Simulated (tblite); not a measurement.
```xyz
2
charge 0, multiplicity 3
Al    1.0353   -0.0028   -0.0029
Cl   -1.0325    0.0041   -0.0112
```

Describe the molecule in this file.

It has 2 atoms: 1 aluminium and 1 chlorine (AlCl). SMILES: `[Al][Cl]`. This geometry has C∞v symmetry. It is an open-shell species.

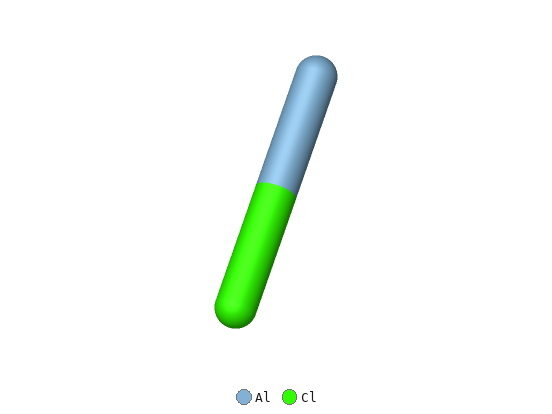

The spin state was imposed, and no run here compares it with a lower spin, which may lie lower.

Simulated data, not a measurement (program: tblite).

Time and hardware: the GFN2-xTB harmonic vibrations run behind this (2 atoms in its input) took 0.02 s (wall time) on one thread of Arm Neoverse V1, with a peak memory of 0.18 GiB. The host was shared with other jobs.
